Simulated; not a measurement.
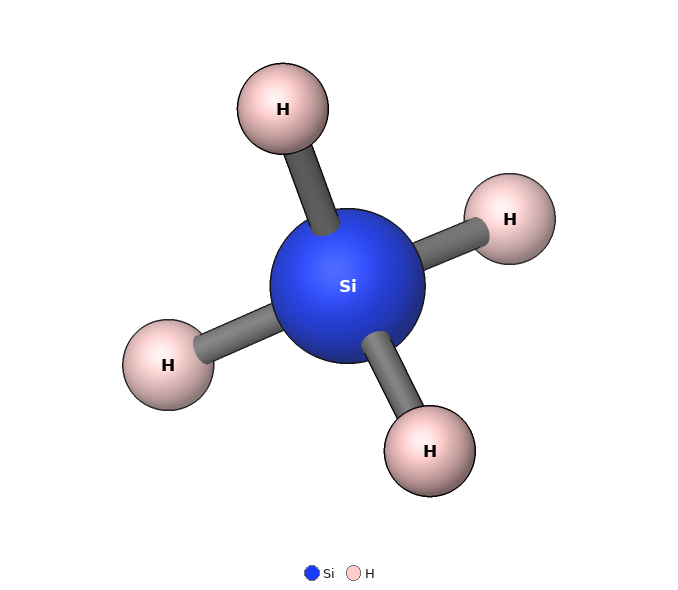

The computed structure is the end point of a PBE0-D4/def2-TZVP optimisation. No frequency run is at hand to confirm it as a minimum. Level of theory: RKS PBE0-D4/def2-TZVPP.

> Give the HOMO–LUMO gap at this level.

10.92 eV.

> What is the HOMO energy (Kohn–Sham orbital)?

−9.86 eV.

Time and hardware: the PBE0-D4/def2-TZVPP run behind this needed 11 s (wall time) on one NVIDIA H100 GPU, with 3 threads (processor not recorded). Shared GPU; development build.
